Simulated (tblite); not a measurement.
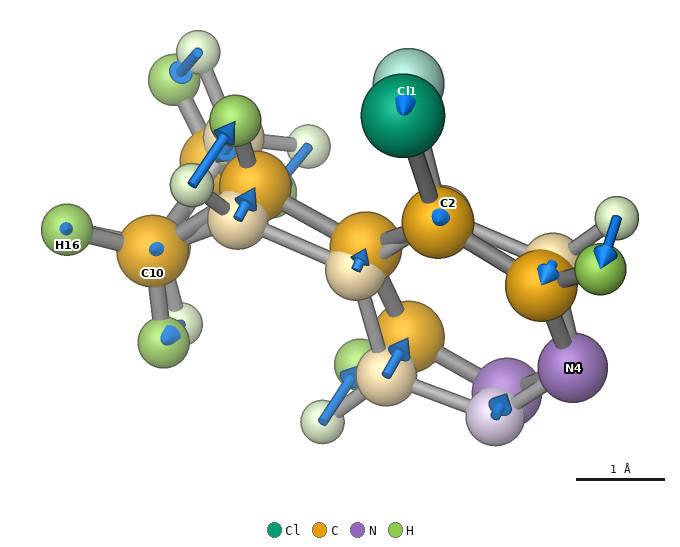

This is a relaxation of C₇H₇ClN₂. The starting structure is drawn faded, the final one solid; blue arrows show the displacements, at their true length. The two geometries are superimposed by the best rigid fit.

The picture is a ball-and-stick view, seen at a tilt.

Computed with GFN2-xTB geometry optimisation, gas phase (tblite). 

Describe the change and its energy.

Answer. After 109 geometry steps the energy has fallen by 56.4 kJ/mol. The largest move after the best rigid fit is that of an H atom, 0.96 Å. By element the largest moves are H 0.96 Å, Cl 0.72 Å, C 0.58 Å, N 0.42 Å. Near-neighbour distances that change, for instance: C–H 1.129 → 1.079 Å, C–N 1.348 → 1.313 Å, C–C 1.512 → 1.488 Å, C–Cl 1.753 → 1.729 Å. Bond angles that change, for instance: C–C–C 110.2° → 120.3°, N–C–H 122.4° → 114.8°, N–C–C 117.6° → 124.2°. Groups turn about C–C by about 55°.
